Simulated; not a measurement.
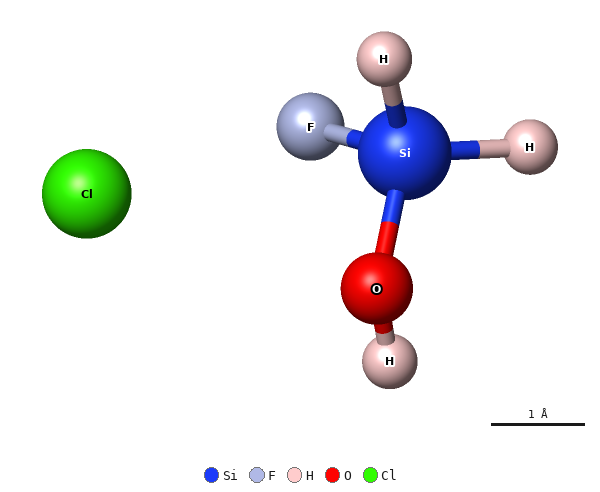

Figure 1. The starting structure (ball-and-stick view, seen at a tilt).

## Molecular dynamics, with input and output: SiH$_{3}$ClOF (part 1 of 5)

- system: SiH$_{3}$ClOF, multiplicity 2
- method: UKS PBE-D4/6-31G*

It belongs to a series of runs on one base structure; here: dynamics from the highest image of the converged band.

**Log**
```
Engine: dft, aarch64-unknown-linux-gnu
Functional definition: PBE
  parameter kappa = 0.804
  parameter beta = 0.06672455060314922
  exchange = pbe_x(kappa = kappa, mu = beta*pi^2/3)
  correlation = pbe_c(beta = beta)
832 factors; their error is unknown
mean field evaluation 1: about -25193.0806 eV, gradient 4.1e1 eV
mean field evaluation 2: about -25151.6795 eV, gradient 9.8e1 eV
mean field evaluation 4: about -25198.3589 eV, gradient 8.8e0 eV
mean field evaluation 8: about -25198.6418 eV, gradient 2.0e-1 eV
mean field evaluation 16: about -25198.5886 eV, gradient 3.8e-4 eV
mean field evaluation 32: about -25198.5768 eV, gradient 1.4e0 eV
mean field -25198.58862222 eV, -926.0310516496 hartree, gradient 1.5e-5 eV, S^2 0.751400; 8 other end points of the search recorded, 0 dependent functions left out
the calculation of the forces begins
reference -25198.58865726 eV, -926.0310529375 hartree; 26, 25 occupied and 48, 49 virtual orbitals, 832 factors
md step     0: t =     0.00 fs  T =   300.0 K  F+E_penalty+E_count = -25198.70764436 eV  E_kin = 0.193890 eV  conserved = -25198.51375436 eV  (142 SCF iters)
these checks for a lower state are left out or cut short: starts, cluster_reference, orbital_swaps, neighbouring_geometries, increment
832 factors; their error is unknown
mean field -25198.58436095 eV, -926.0308950508 hartree, gradient 1.9e-5 eV, S^2 0.751400; 0 other end points of the search recorded, 0 dependent functions left out
the calculation of the forces begins
reference -25198.58439597 eV, -926.0308963378 hartree; 26, 25 occupied and 48, 49 virtual orbitals, 832 factors
md step     1: t =     0.50 fs  T =   293.6 K  F+E_penalty+E_count = -25198.70341795 eV  E_kin = 0.189732 eV  conserved = -25198.51368547 eV  (37 SCF iters)
[... from here on the SCF iterations and repeated set-up lines of each step are left out, up to the last step ...]
md step     2: t =     1.00 fs  T =   276.5 K  F+E_penalty+E_count = -25198.69213304 eV  E_kin = 0.178712 eV  conserved = -25198.51342105 eV  (37 SCF iters)
md step     3: t =     1.50 fs  T =   255.1 K  F+E_penalty+E_count = -25198.67798609 eV  E_kin = 0.164903 eV  conserved = -25198.51308324 eV  (38 SCF iters)
md step     4: t =     2.00 fs  T =   237.2 K  F+E_penalty+E_count = -25198.66619545 eV  E_kin = 0.153326 eV  conserved = -25198.51286927 eV  (32 SCF iters)
md step     5: t =     2.50 fs  T =   227.6 K  F+E_penalty+E_count = -25198.66003364 eV  E_kin = 0.147123 eV  conserved = -25198.51291051 eV  (33 SCF iters)
md step     6: t =     3.00 fs  T =   225.5 K  F+E_penalty+E_count = -25198.65888648 eV  E_kin = 0.145724 eV  conserved = -25198.51316231 eV  (39 SCF iters)
md step     7: t =     3.50 fs  T =   225.1 K  F+E_penalty+E_count = -25198.65890298 eV  E_kin = 0.145457 eV  conserved = -25198.51344598 eV  (40 SCF iters)
md step     8: t =     4.00 fs  T =   219.8 K  F+E_penalty+E_count = -25198.65564720 eV  E_kin = 0.142053 eV  conserved = -25198.51359374 eV  (38 SCF iters)
md step     9: t =     4.50 fs  T =   206.0 K  F+E_penalty+E_count = -25198.64666652 eV  E_kin = 0.133117 eV  conserved = -25198.51354968 eV  (38 SCF iters)
md step    10: t =     5.00 fs  T =   184.2 K  F+E_penalty+E_count = -25198.63244301 eV  E_kin = 0.119079 eV  conserved = -25198.51336433 eV  (38 SCF iters)
md step    11: t =     5.50 fs  T =   158.7 K  F+E_penalty+E_count = -25198.61571208 eV  E_kin = 0.102580 eV  conserved = -25198.51313232 eV  (38 SCF iters)
md step    12: t =     6.00 fs  T =   134.7 K  F+E_penalty+E_count = -25198.60002490 eV  E_kin = 0.087084 eV  conserved = -25198.51294093 eV  (39 SCF iters)
md step    13: t =     6.50 fs  T =   116.9 K  F+E_penalty+E_count = -25198.58836989 eV  E_kin = 0.075525 eV  conserved = -25198.51284515 eV  (31 SCF iters)
md step    14: t =     7.00 fs  T =   107.4 K  F+E_penalty+E_count = -25198.58225715 eV  E_kin = 0.069390 eV  conserved = -25198.51286737 eV  (33 SCF iters)
md step    15: t =     7.50 fs  T =   105.7 K  F+E_penalty+E_count = -25198.58133710 eV  E_kin = 0.068338 eV  conserved = -25198.51299959 eV  (33 SCF iters)
md step    16: t =     8.00 fs  T =   108.8 K  F+E_penalty+E_count = -25198.58353381 eV  E_kin = 0.070331 eV  conserved = -25198.51320327 eV  (39 SCF iters)
md step    17: t =     8.50 fs  T =   111.8 K  F+E_penalty+E_count = -25198.58568947 eV  E_kin = 0.072281 eV  conserved = -25198.51340827 eV  (38 SCF iters)
md step    18: t =     9.00 fs  T =   110.1 K  F+E_penalty+E_count = -25198.58470620 eV  E_kin = 0.071184 eV  conserved = -25198.51352173 eV  (38 SCF iters)
md step    19: t =     9.50 fs  T =   101.4 K  F+E_penalty+E_count = -25198.57899597 eV  E_kin = 0.065533 eV  conserved = -25198.51346274 eV  (38 SCF iters)
md step    20: t =    10.00 fs  T =    87.3 K  F+E_penalty+E_count = -25198.56967405 eV  E_kin = 0.056453 eV  conserved = -25198.51322103 eV  (38 SCF iters)
md step    21: t =    10.50 fs  T =    73.8 K  F+E_penalty+E_count = -25198.56061188 eV  E_kin = 0.047709 eV  conserved = -25198.51290262 eV  (38 SCF iters)
md step    22: t =    11.00 fs  T =    68.2 K  F+E_penalty+E_count = -25198.55674860 eV  E_kin = 0.044055 eV  conserved = -25198.51269409 eV  (33 SCF iters)
md step    23: t =    11.50 fs  T =    75.1 K  F+E_penalty+E_count = -25198.56127272 eV  E_kin = 0.048538 eV  conserved = -25198.51273425 eV  (31 SCF iters)
md step    24: t =    12.00 fs  T =    93.7 K  F+E_penalty+E_count = -25198.57356839 eV  E_kin = 0.060569 eV  conserved = -25198.51299892 eV  (32 SCF iters)
md step    25: t =    12.50 fs  T =   118.0 K  F+E_penalty+E_count = -25198.58957013 eV  E_kin = 0.076248 eV  conserved = -25198.51332221 eV  (38 SCF iters)
md step    26: t =    13.00 fs  T =   140.3 K  F+E_penalty+E_count = -25198.60422595 eV  E_kin = 0.090696 eV  conserved = -25198.51353020 eV  (38 SCF iters)
md step    27: t =    13.50 fs  T =   155.7 K  F+E_penalty+E_count = -25198.61415113 eV  E_kin = 0.100602 eV  conserved = -25198.51354929 eV  (38 SCF iters)
md step    28: t =    14.00 fs  T =   163.1 K  F+E_penalty+E_count = -25198.61884294 eV  E_kin = 0.105429 eV  conserved = -25198.51341408 eV  (38 SCF iters)
md step    29: t =    14.50 fs  T =   165.6 K  F+E_penalty+E_count = -25198.62024504 eV  E_kin = 0.107033 eV  conserved = -25198.51321248 eV  (38 SCF iters)
md step    30: t =    15.00 fs  T =   167.7 K  F+E_penalty+E_count = -25198.62142669 eV  E_kin = 0.108395 eV  conserved = -25198.51303201 eV  (38 SCF iters)
md step    31: t =    15.50 fs  T =   173.7 K  F+E_penalty+E_count = -25198.62520030 eV  E_kin = 0.112267 eV  conserved = -25198.51293305 eV  (33 SCF iters)
md step    32: t =    16.00 fs  T =   185.9 K  F+E_penalty+E_count = -25198.63312469 eV  E_kin = 0.120179 eV  conserved = -25198.51294598 eV  (31 SCF iters)
md step    33: t =    16.50 fs  T =   204.1 K  F+E_penalty+E_count = -25198.64500447 eV  E_kin = 0.131935 eV  conserved = -25198.51306988 eV  (33 SCF iters)
md step    34: t =    17.00 fs  T =   225.3 K  F+E_penalty+E_count = -25198.65889606 eV  E_kin = 0.145621 eV  conserved = -25198.51327465 eV  (36 SCF iters)
md step    35: t =    17.50 fs  T =   244.7 K  F+E_penalty+E_count = -25198.67162297 eV  E_kin = 0.158127 eV  conserved = -25198.51349645 eV  (37 SCF iters)
md step    36: t =    18.00 fs  T =   257.1 K  F+E_penalty+E_count = -25198.67982285 eV  E_kin = 0.166179 eV  conserved = -25198.51364381 eV  (37 SCF iters)
md step    37: t =    18.50 fs  T =   259.6 K  F+E_penalty+E_count = -25198.68138537 eV  E_kin = 0.167758 eV  conserved = -25198.51362781 eV  (37 SCF iters)
md step    38: t =    19.00 fs  T =   252.7 K  F+E_penalty+E_count = -25198.67677375 eV  E_kin = 0.163352 eV  conserved = -25198.51342167 eV  (37 SCF iters)
md step    39: t =    19.50 fs  T =   241.7 K  F+E_penalty+E_count = -25198.66933420 eV  E_kin = 0.156220 eV  conserved = -25198.51311394 eV  (37 SCF iters)
md step    40: t =    20.00 fs  T =   233.6 K  F+E_penalty+E_count = -25198.66385857 eV  E_kin = 0.150970 eV  conserved = -25198.51288846 eV  (37 SCF iters)
md step    41: t =    20.50 fs  T =   233.5 K  F+E_penalty+E_count = -25198.66379745 eV  E_kin = 0.150897 eV  conserved = -25198.51290095 eV  (33 SCF iters)
md step    42: t =    21.00 fs  T =   241.1 K  F+E_penalty+E_count = -25198.66895897 eV  E_kin = 0.155811 eV  conserved = -25198.51314813 eV  (33 SCF iters)
md step    43: t =    21.50 fs  T =   250.8 K  F+E_penalty+E_count = -25198.67556177 eV  E_kin = 0.162093 eV  conserved = -25198.51346885 eV  (37 SCF iters)
md step    44: t =    22.00 fs  T =   255.2 K  F+E_penalty+E_count = -25198.67862453 eV  E_kin = 0.164948 eV  conserved = -25198.51367640 eV  (37 SCF iters)
md step    45: t =    22.50 fs  T =   249.3 K  F+E_penalty+E_count = -25198.67479901 eV  E_kin = 0.161117 eV  conserved = -25198.51368183 eV  (37 SCF iters)
md step    46: t =    23.00 fs  T =   232.5 K  F+E_penalty+E_count = -25198.66380831 eV  E_kin = 0.150293 eV  conserved = -25198.51351520 eV  (37 SCF iters)
md step    47: t =    23.50 fs  T =   208.6 K  F+E_penalty+E_count = -25198.64809443 eV  E_kin = 0.134826 eV  conserved = -25198.51326883 eV  (37 SCF iters)
md step    48: t =    24.00 fs  T =   183.2 K  F+E_penalty+E_count = -25198.63143145 eV  E_kin = 0.118392 eV  conserved = -25198.51303938 eV  (37 SCF iters)
md step    49: t =    24.50 fs  T =   161.7 K  F+E_penalty+E_count = -25198.61740313 eV  E_kin = 0.104507 eV  conserved = -25198.51289627 eV  (32 SCF iters)
md step    50: t =    25.00 fs  T =   147.6 K  F+E_penalty+E_count = -25198.60826821 eV  E_kin = 0.095393 eV  conserved = -25198.51287476 eV  (32 SCF iters)
md step    51: t =    25.50 fs  T =   141.4 K  F+E_penalty+E_count = -25198.60436942 eV  E_kin = 0.091392 eV  conserved = -25198.51297747 eV  (32 SCF iters)
md step    52: t =    26.00 fs  T =   140.7 K  F+E_penalty+E_count = -25198.60409620 eV  E_kin = 0.090923 eV  conserved = -25198.51317303 eV  (37 SCF iters)
md step    53: t =    26.50 fs  T =   140.8 K  F+E_penalty+E_count = -25198.60441958 eV  E_kin = 0.091027 eV  conserved = -25198.51339245 eV  (37 SCF iters)
md step    54: t =    27.00 fs  T =   136.9 K  F+E_penalty+E_count = -25198.60202038 eV  E_kin = 0.088484 eV  conserved = -25198.51353609 eV  (37 SCF iters)
md step    55: t =    27.50 fs  T =   125.9 K  F+E_penalty+E_count = -25198.59485698 eV  E_kin = 0.081350 eV  conserved = -25198.51350700 eV  (37 SCF iters)
md step    56: t =    28.00 fs  T =   108.8 K  F+E_penalty+E_count = -25198.58360691 eV  E_kin = 0.070330 eV  conserved = -25198.51327712 eV  (37 SCF iters)
md step    57: t =    28.50 fs  T =    91.3 K  F+E_penalty+E_count = -25198.57198160 eV  E_kin = 0.059035 eV  conserved = -25198.51294671 eV  (37 SCF iters)
md step    58: t =    29.00 fs  T =    81.1 K  F+E_penalty+E_count = -25198.56510920 eV  E_kin = 0.052392 eV  conserved = -25198.51271735 eV  (34 SCF iters)
md step    59: t =    29.50 fs  T =    83.1 K  F+E_penalty+E_count = -25198.56648911 eV  E_kin = 0.053738 eV  conserved = -25198.51275065 eV  (32 SCF iters)
md step    60: t =    30.00 fs  T =    96.8 K  F+E_penalty+E_count = -25198.57560785 eV  E_kin = 0.062580 eV  conserved = -25198.51302827 eV  (33 SCF iters)
md step    61: t =    30.50 fs  T =   115.8 K  F+E_penalty+E_count = -25198.58821051 eV  E_kin = 0.074843 eV  conserved = -25198.51336702 eV  (38 SCF iters)
md step    62: t =    31.00 fs  T =   132.2 K  F+E_penalty+E_count = -25198.59901698 eV  E_kin = 0.085446 eV  conserved = -25198.51357133 eV  (38 SCF iters)
md step    63: t =    31.50 fs  T =   141.0 K  F+E_penalty+E_count = -25198.60469448 eV  E_kin = 0.091132 eV  conserved = -25198.51356220 eV  (38 SCF iters)
md step    64: t =    32.00 fs  T =   142.0 K  F+E_penalty+E_count = -25198.60516281 eV  E_kin = 0.091777 eV  conserved = -25198.51338583 eV  (38 SCF iters)
md step    65: t =    32.50 fs  T =   139.0 K  F+E_penalty+E_count = -25198.60299127 eV  E_kin = 0.089843 eV  conserved = -25198.51314801 eV  (38 SCF iters)
md step    66: t =    33.00 fs  T =   137.5 K  F+E_penalty+E_count = -25198.60180564 eV  E_kin = 0.088856 eV  conserved = -25198.51295004 eV  (38 SCF iters)
md step    67: t =    33.50 fs  T =   142.1 K  F+E_penalty+E_count = -25198.60468408 eV  E_kin = 0.091825 eV  conserved = -25198.51285905 eV  (33 SCF iters)
md step    68: t =    34.00 fs  T =   155.0 K  F+E_penalty+E_count = -25198.61305507 eV  E_kin = 0.100152 eV  conserved = -25198.51290285 eV  (33 SCF iters)
md step    69: t =    34.50 fs  T =   175.1 K  F+E_penalty+E_count = -25198.62622705 eV  E_kin = 0.113155 eV  conserved = -25198.51307228 eV  (34 SCF iters)
md step    70: t =    35.00 fs  T =   198.4 K  F+E_penalty+E_count = -25198.64154032 eV  E_kin = 0.128219 eV  conserved = -25198.51332102 eV  (38 SCF iters)
md step    71: t =    35.50 fs  T =   219.1 K  F+E_penalty+E_count = -25198.65513830 eV  E_kin = 0.141573 eV  conserved = -25198.51356520 eV  (37 SCF iters)
md step    72: t =    36.00 fs  T =   231.5 K  F+E_penalty+E_count = -25198.66332354 eV  E_kin = 0.149626 eV  conserved = -25198.51369708 eV  (36 SCF iters)
md step    73: t =    36.50 fs  T =   233.0 K  F+E_penalty+E_count = -25198.66423153 eV  E_kin = 0.150602 eV  conserved = -25198.51362922 eV  (36 SCF iters)
md step    74: t =    37.00 fs  T =   225.5 K  F+E_penalty+E_count = -25198.65910689 eV  E_kin = 0.145743 eV  conserved = -25198.51336433 eV  (37 SCF iters)
md step    75: t =    37.50 fs  T =   215.2 K  F+E_penalty+E_count = -25198.65214816 eV  E_kin = 0.139110 eV  conserved = -25198.51303805 eV  (121 SCF iters)
md step    76: t =    38.00 fs  T =   209.7 K  F+E_penalty+E_count = -25198.64838106 eV  E_kin = 0.135523 eV  conserved = -25198.51285840 eV  (33 SCF iters)
md step    77: t =    38.50 fs  T =   212.9 K  F+E_penalty+E_count = -25198.65054257 eV  E_kin = 0.137593 eV  conserved = -25198.51294915 eV  (32 SCF iters)
md step    78: t =    39.00 fs  T =   222.8 K  F+E_penalty+E_count = -25198.65725221 eV  E_kin = 0.144009 eV  conserved = -25198.51324312 eV  (37 SCF iters)
md step    79: t =    39.50 fs  T =   232.8 K  F+E_penalty+E_count = -25198.66399722 eV  E_kin = 0.150455 eV  conserved = -25198.51354262 eV  (37 SCF iters)
md step    80: t =    40.00 fs  T =   235.8 K  F+E_penalty+E_count = -25198.66607342 eV  E_kin = 0.152395 eV  conserved = -25198.51367870 eV  (36 SCF iters)
md step    81: t =    40.50 fs  T =   228.3 K  F+E_penalty+E_count = -25198.66118504 eV  E_kin = 0.147577 eV  conserved = -25198.51360837 eV  (37 SCF iters)
md step    82: t =    41.00 fs  T =   211.7 K  F+E_penalty+E_count = -25198.65021202 eV  E_kin = 0.136815 eV  conserved = -25198.51339686 eV  (37 SCF iters)
md step    83: t =    41.50 fs  T =   190.6 K  F+E_penalty+E_count = -25198.63630106 eV  E_kin = 0.123153 eV  conserved = -25198.51314854 eV  (37 SCF iters)
md step    84: t =    42.00 fs  T =   170.7 K  F+E_penalty+E_count = -25198.62327118 eV  E_kin = 0.110318 eV  conserved = -25198.51295340 eV  (37 SCF iters)
md step    85: t =    42.50 fs  T =   156.8 K  F+E_penalty+E_count = -25198.61417436 eV  E_kin = 0.101308 eV  conserved = -25198.51286638 eV  (32 SCF iters)
md step    86: t =    43.00 fs  T =   150.8 K  F+E_penalty+E_count = -25198.61038341 eV  E_kin = 0.097477 eV  conserved = -25198.51290656 eV  (33 SCF iters)
md step    87: t =    43.50 fs  T =   151.9 K  F+E_penalty+E_count = -25198.61126400 eV  E_kin = 0.098204 eV  conserved = -25198.51306011 eV  (32 SCF iters)
md step    88: t =    44.00 fs  T =   156.5 K  F+E_penalty+E_count = -25198.61440388 eV  E_kin = 0.101124 eV  conserved = -25198.51328002 eV  (36 SCF iters)
md step    89: t =    44.50 fs  T =   159.2 K  F+E_penalty+E_count = -25198.61639284 eV  E_kin = 0.102906 eV  conserved = -25198.51348637 eV  (36 SCF iters)
md step    90: t =    45.00 fs  T =   155.5 K  F+E_penalty+E_count = -25198.61411069 eV  E_kin = 0.100530 eV  conserved = -25198.51358077 eV  (36 SCF iters)
md step    91: t =    45.50 fs  T =   143.5 K  F+E_penalty+E_count = -25198.60625178 eV  E_kin = 0.092764 eV  conserved = -25198.51348758 eV  (36 SCF iters)
md step    92: t =    46.00 fs  T =   125.6 K  F+E_penalty+E_count = -25198.59441613 eV  E_kin = 0.081197 eV  conserved = -25198.51321888 eV  (36 SCF iters)
md step    93: t =    46.50 fs  T =   108.2 K  F+E_penalty+E_count = -25198.58283782 eV  E_kin = 0.069933 eV  conserved = -25198.51290516 eV  (36 SCF iters)
md step    94: t =    47.00 fs  T =    98.4 K  F+E_penalty+E_count = -25198.57634333 eV  E_kin = 0.063606 eV  conserved = -25198.51273734 eV  (31 SCF iters)
md step    95: t =    47.50 fs  T =   100.1 K  F+E_penalty+E_count = -25198.57749040 eV  E_kin = 0.064665 eV  conserved = -25198.51282569 eV  (32 SCF iters)
md step    96: t =    48.00 fs  T =   111.1 K  F+E_penalty+E_count = -25198.58493902 eV  E_kin = 0.071832 eV  conserved = -25198.51310715 eV  (36 SCF iters)
md step    97: t =    48.50 fs  T =   125.3 K  F+E_penalty+E_count = -25198.59437664 eV  E_kin = 0.080976 eV  conserved = -25198.51340076 eV  (37 SCF iters)
md step    98: t =    49.00 fs  T =   135.6 K  F+E_penalty+E_count = -25198.60120754 eV  E_kin = 0.087658 eV  conserved = -25198.51355003 eV  (36 SCF iters)
md step    99: t =    49.50 fs  T =   138.4 K  F+E_penalty+E_count = -25198.60295777 eV  E_kin = 0.089447 eV  conserved = -25198.51351070 eV  (36 SCF iters)
md step   100: t =    50.00 fs  T =   134.2 K  F+E_penalty+E_count = -25198.60004912 eV  E_kin = 0.086712 eV  conserved = -25198.51333740 eV  (36 SCF iters)
md step   101: t =    50.50 fs  T =   126.8 K  F+E_penalty+E_count = -25198.59504551 eV  E_kin = 0.081922 eV  conserved = -25198.51312311 eV  (37 SCF iters)
md step   102: t =    51.00 fs  T =   121.1 K  F+E_penalty+E_count = -25198.59123644 eV  E_kin = 0.078286 eV  conserved = -25198.51295061 eV  (32 SCF iters)
md step   103: t =    51.50 fs  T =   121.4 K  F+E_penalty+E_count = -25198.59131650 eV  E_kin = 0.078444 eV  conserved = -25198.51287268 eV  (31 SCF iters)
md step   104: t =    52.00 fs  T =   129.4 K  F+E_penalty+E_count = -25198.59651271 eV  E_kin = 0.083602 eV  conserved = -25198.51291055 eV  (32 SCF iters)
md step   105: t =    52.50 fs  T =   144.2 K  F+E_penalty+E_count = -25198.60622498 eV  E_kin = 0.093169 eV  conserved = -25198.51305617 eV  (31 SCF iters)
md step   106: t =    53.00 fs  T =   162.3 K  F+E_penalty+E_count = -25198.61816342 eV  E_kin = 0.104892 eV  conserved = -25198.51327136 eV  (36 SCF iters)
md step   107: t =    53.50 fs  T =   178.7 K  F+E_penalty+E_count = -25198.62898823 eV  E_kin = 0.115502 eV  conserved = -25198.51348653 eV  (36 SCF iters)
md step   108: t =    54.00 fs  T =   188.5 K  F+E_penalty+E_count = -25198.63544189 eV  E_kin = 0.121832 eV  conserved = -25198.51361036 eV  (35 SCF iters)
md step   109: t =    54.50 fs  T =   189.1 K  F+E_penalty+E_count = -25198.63577866 eV  E_kin = 0.122216 eV  conserved = -25198.51356256 eV  (35 SCF iters)
md step   110: t =    55.00 fs  T =   182.0 K  F+E_penalty+E_count = -25198.63093503 eV  E_kin = 0.117600 eV  conserved = -25198.51333485 eV  (36 SCF iters)
md step   111: t =    55.50 fs  T =   172.6 K  F+E_penalty+E_count = -25198.62456084 eV  E_kin = 0.111528 eV  conserved = -25198.51303247 eV  (37 SCF iters)
md step   112: t =    56.00 fs  T =   167.9 K  F+E_penalty+E_count = -25198.62134569 eV  E_kin = 0.108508 eV  conserved = -25198.51283759 eV  (32 SCF iters)
md step   113: t =    56.50 fs  T =   172.3 K  F+E_penalty+E_count = -25198.62426570 eV  E_kin = 0.111382 eV  conserved = -25198.51288345 eV  (32 SCF iters)
md step   114: t =    57.00 fs  T =   184.9 K  F+E_penalty+E_count = -25198.63261594 eV  E_kin = 0.119473 eV  conserved = -25198.51314249 eV  (32 SCF iters)
md step   115: t =    57.50 fs  T =   199.6 K  F+E_penalty+E_count = -25198.64241892 eV  E_kin = 0.128969 eV  conserved = -25198.51344965 eV  (36 SCF iters)
md step   116: t =    58.00 fs  T =   209.3 K  F+E_penalty+E_count = -25198.64887962 eV  E_kin = 0.135246 eV  conserved = -25198.51363411 eV  (37 SCF iters)
md step   117: t =    58.50 fs  T =   209.4 K  F+E_penalty+E_count = -25198.64899231 eV  E_kin = 0.135367 eV  conserved = -25198.51362564 eV  (37 SCF iters)
md step   118: t =    59.00 fs  T =   200.0 K  F+E_penalty+E_count = -25198.64270396 eV  E_kin = 0.129243 eV  conserved = -25198.51346098 eV  (36 SCF iters)
md step   119: t =    59.50 fs  T =   184.4 K  F+E_penalty+E_count = -25198.63243949 eV  E_kin = 0.119210 eV  conserved = -25198.51322994 eV  (37 SCF iters)
```

Cost: the PBE-D4/6-31G* dynamics run behind this (7 atoms in its input) took 6.4 min on 2 threads of Arm Neoverse V1, with a peak memory of 0.16 GiB. The command was `dft run input.yaml --threads 2 --pin off --max-ram 3072MiB --backend cpu --events-out ev --progress --plain --runs-dir out`. The host was shared with other jobs. The program was a development build.
